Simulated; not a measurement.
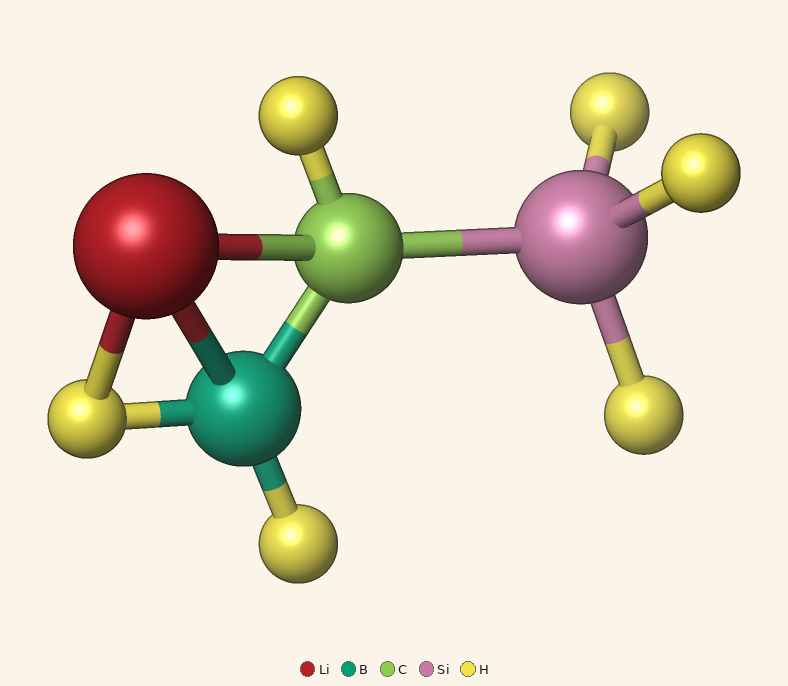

Every bond is drawn as one stick, whatever its order.

The geometry was computed by an optimisation with PBE0-D4/def2-TZVP. No frequency run is at hand to confirm it as a minimum.

What is the molecular formula?

Answer. CH₆BLiSi, 10 atoms: 1 carbon, 6 hydrogen, 1 boron, 1 lithium and 1 silicon.

How many bonds of each kind are drawn?

Answer. 3 Si–H, 2 B–H, 1 B–Li, 1 C–H, 1 C–B, 1 Li–H, 1 C–Si, 1 C–Li. Sticks follow a distance rule.

The parts below concern this one geometry. Atoms keep their numbers from picture to picture.

**Symmetry**

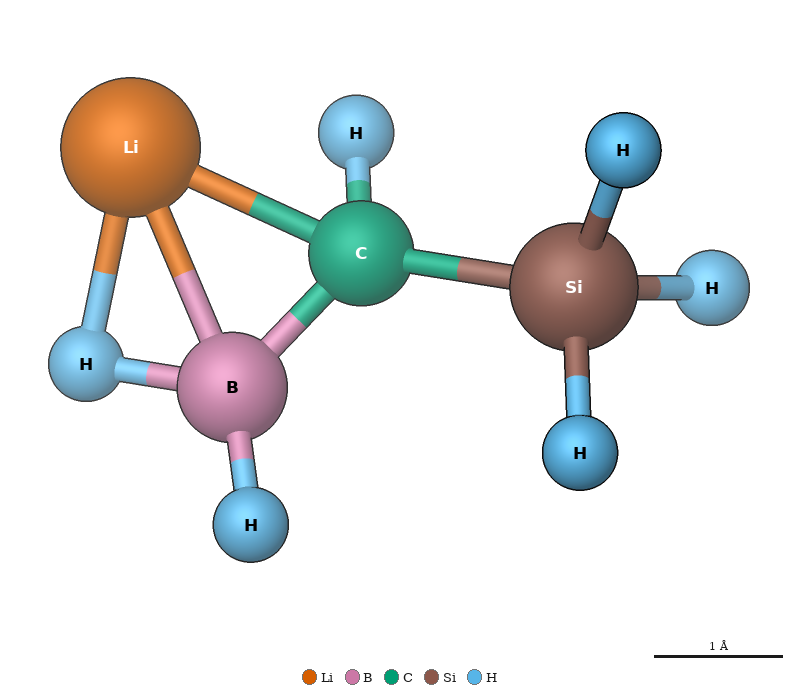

Distant atoms are faded towards the background colour. No frequency run is at hand to confirm it as a minimum. Masses are those of the most abundant isotopes; constants are for the rigid equilibrium geometry.

Classify the rotor and give the rotational constants (MHz).

Answer. An asymmetric top (C1): A = 17669, B = 3745, C = 3254 MHz. Ray's parameter κ is −0.93, close to the prolate limit.

**Dipole moment**

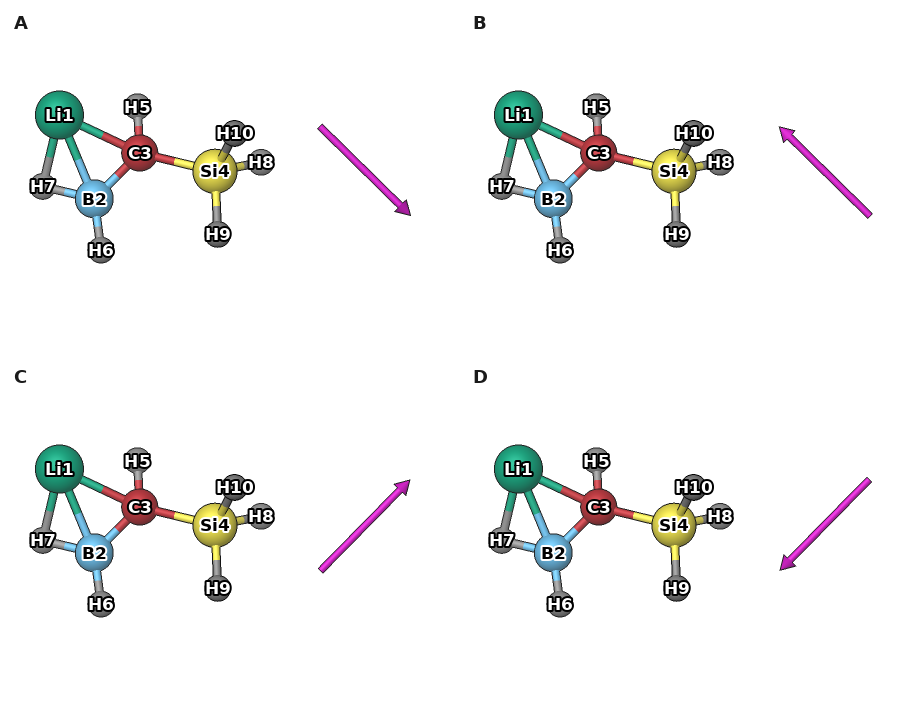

The same molecule four times, each with an arrow. No frequency run is at hand to confirm it as a minimum. Properties computed with RKS PBE0-D4/def2-TZVP.

Which arrow points along the dipole moment, from the negative to the positive end?

Answer. B. The dipole moment is 6.59 D; it points from the side of H9 to the side of Li1 (the outermost atoms at the two ends).

**Charges**

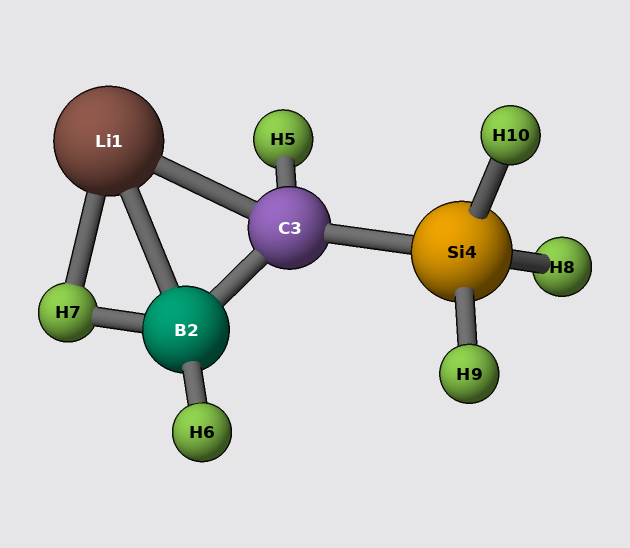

The questions are on Mulliken charges. No frequency run is at hand to confirm it as a minimum. Properties computed with RKS PBE0-D4/def2-TZVP.

List the Mulliken charges.

```json
{"atom": "Li1", "value (e)": "0.69"}
{"atom": "B2", "value (e)": "−0.22"}
{"atom": "C3", "value (e)": "−0.43"}
{"atom": "Si4", "value (e)": "0.18"}
{"atom": "H5", "value (e)": "0.05"}
{"atom": "H6", "value (e)": "0.00"}
{"atom": "H7", "value (e)": "−0.13"}
{"atom": "H8", "value (e)": "−0.05"}
{"atom": "H9", "value (e)": "−0.04"}
{"atom": "H10", "value (e)": "−0.06"}
```

**Electronic properties**

No frequency run is at hand to confirm it as a minimum. Method: RKS PBE0-D4/def2-TZVPP.

Give the HOMO energy (Kohn–Sham orbital) at this level.

Answer. −6.28 eV.

Give the dispersion correction at this level.

Answer. −14.2 kJ/mol.

Estimate the LUMO energy (Kohn–Sham orbital).

Answer. −1.36 eV.

Mulliken values depend strongly on the basis set and can even reverse the polarity of a bond.

Wall-clock times with 10 atoms in the input: PBE0-D4/def2-TZVPP, 2.9 s; PBE0-D4/def2-TZVP, 31 s. They ran on 2 threads of Arm Neoverse V2. Launch command: `dft run in.yaml --threads 2 --pin off --events-out ev --progress --plain --max-ram 4352MiB`. The times give a sense of scale, and aren't a controlled comparison. The hosts were shared, and the program was a development build.
